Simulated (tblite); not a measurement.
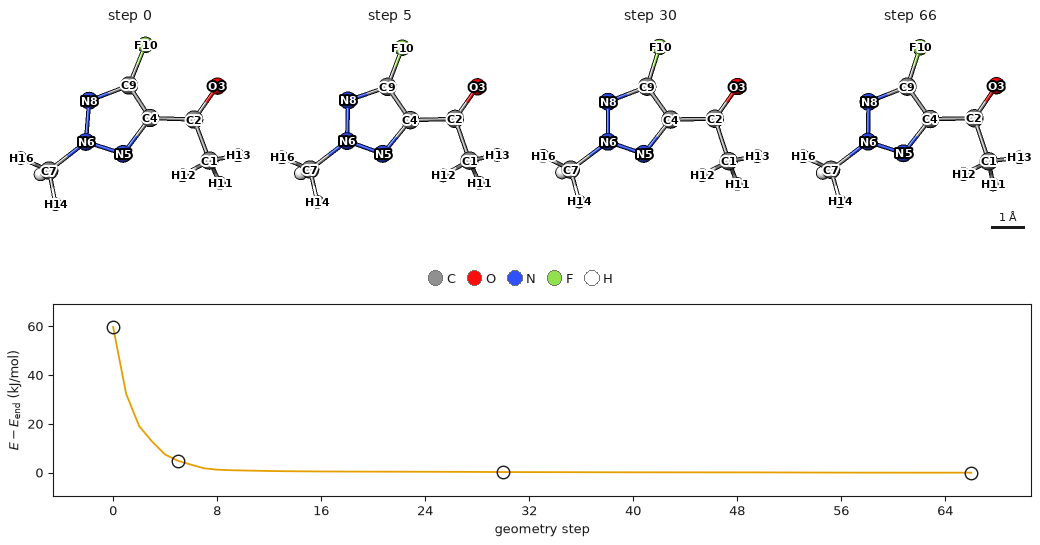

Frames of a relaxation of C5H6FN3O, marked on the history of the run. A ball-and-stick model, seen at a tilt.

Computed with GFN2-xTB geometry optimisation, gas phase in tblite 0.8.0. 

Question: What happens along the run?

Answer: The atom that moves furthest after the best rigid fit is an H atom (0.21 Å). Largest moves by element: H 0.21 Å, F 0.20 Å, O 0.17 Å, C 0.07 Å, N 0.07 Å. Among the contacts that change: C–C 1.351 → 1.412 Å, C–F 1.370 → 1.313 Å, C–O 1.254 → 1.207 Å, C–H 1.130 → 1.090 Å. Bond angles that change, for instance: N–C–H 113.4° → 107.9°, N–N–N 109.8° → 115.3°, C–N–N 127.3° → 122.1°. The energy falls by 59.7 kJ/mol in 66 geometry steps. From step 0 to 5: the F atom moves most (0.13 Å), energy −54.9 kJ/mol. From step 5 to 30: the F atom moves most (0.11 Å), energy −4.60 kJ/mol. From step 30 to 66: H atoms move most (0.13 Å), energy −0.25 kJ/mol.
